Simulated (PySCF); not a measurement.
# C$_{6}$H$_{9}$O$_{2}$P: what the fields show

The calculation's input:

```
{"job": {"kind": "nmr", "xc": "PBE0", "basis": "pcSseg-1"}, "charge": 0, "multiplicity": 1}
C     -2.151357     0.833301    -0.766094
C     -1.966164    -0.610764    -0.323854
P     -0.717197    -0.646249     1.019948
O     -0.999528     0.220364     2.163405
C      0.860169    -0.289251     0.241005
C      1.782088     0.678245     0.536881
C      2.823249     0.523607    -0.404058
C      2.457186    -0.521944    -1.197656
O      1.273475    -1.019084    -0.819127
H     -2.405761     1.448513     0.095338
H     -2.943545     0.919266    -1.506898
H     -1.228530     1.220434    -1.196755
H     -2.895471    -1.012764     0.088514
H     -1.642790    -1.247477    -1.147845
H     -0.618688    -2.005014     1.333684
H      1.706658     1.395564     1.328173
H      3.717345     1.107351    -0.480577
H      2.940101    -0.987778    -2.034778
```

Command:

```sh
OMP_NUM_THREADS=1 python probes_run.py task.json out
```

Geometry: GFN2-xTB.

Level of theory: PBE0/pcSseg-1, SCF density, gas phase, non-relativistic in PySCF.

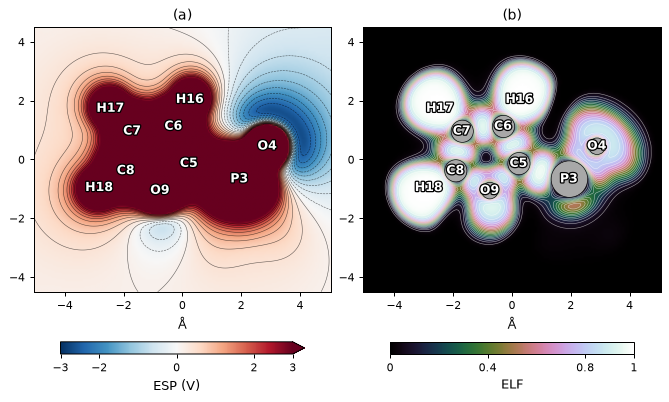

Figure 1. (a) electrostatic potential; (b) electron localisation function on the plane of atoms P3, C5 and C6. Grey discs cover the atomic cores in the ELF map.

### Read the bonding off the picture.

Atoms in the plane: P, O, C and H. C–O (1.34 Å): the ELF peaks at about 0.90 between the atoms, as expected for a shared but strongly polarised pair. C–C (1.36 Å): the ELF peaks at about 0.95 between the atoms (localised, covalent bonding). P–O (1.46 Å): the ELF peaks at about 0.80 between the atoms: a short, strongly polar bond. C–P (1.80 Å): the ELF peaks at about 0.95 between the atoms, as expected for localised, covalent bonding. C–H (1.07 Å): the ELF climbs to about 1 towards the hydrogen, as it does in any bond to H: an ordinary covalent bond to hydrogen. The ELF also peaks beside O9 and O4, away from the bonds: lone-pair regions. In this plane, outside the dense part of the molecule, the potential is most negative (−2.7 V) near O4.

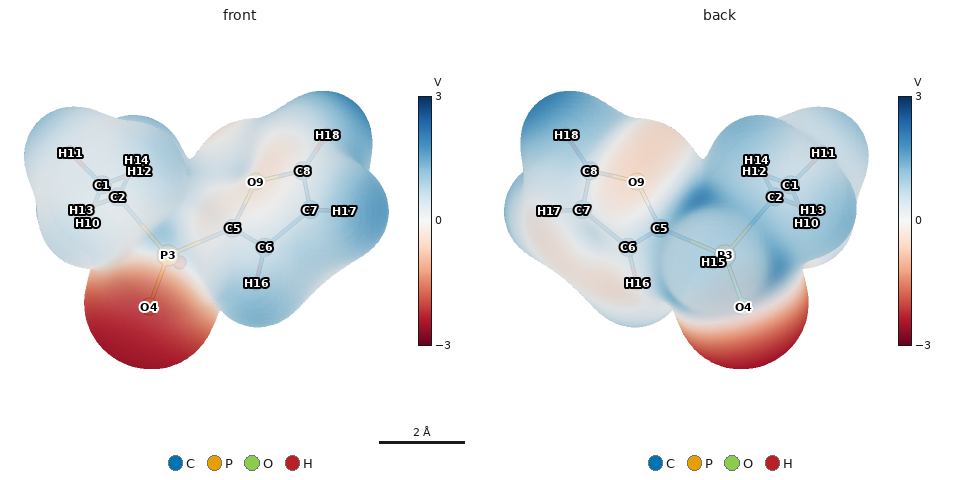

Figure 2. The molecular electrostatic potential painted on the density surface at 0.004 e/bohr³, seen from the front and from behind; the colour scale runs from red (negative) to blue (positive).

### Which sites attract a positive test charge, and which a negative one?

A positive charge is drawn to the negative regions and a negative charge to the positive ones. The most negative region (about −2.5 V) lies over O4, the most positive (about +1.9 V) over P3 and H18. O4 is a likely acceptor of a hydrogen bond.

Cost: the PBE0/pcSseg-1 NMR shielding run behind this (18 atoms in its input) took 2.1 min of wall time on one thread (processor not recorded).
